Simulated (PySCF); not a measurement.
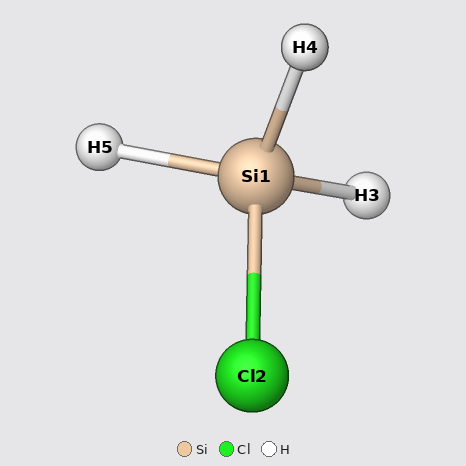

The geometry was computed by an optimisation with PBE0-D3(BJ)/def2-SVP. No frequency run is at hand to confirm it as a minimum. Properties computed with delta-SCF UKS SCAN, pcX-2 on the ionised atom, pcseg-1 elsewhere, spin-free X2C (PySCF 2.14.0).

Give the core-electron binding energies (to vacuum; p and d levels without spin–orbit splitting) of Si1 1s, Si1 2p, Cl2 1s, Cl2 2p.

```csv
atom,level,binding energy (eV)
Si1,1s,1848.1
Si1,2p,108.4
Cl2,1s,2828.8
Cl2,2p,206.8
```

The PySCF run behind this (5 atoms in its input) took 8.4 s on one thread of Arm Neoverse N1, with a peak memory of 0.31 GiB. The host was shared, so the time is rough.
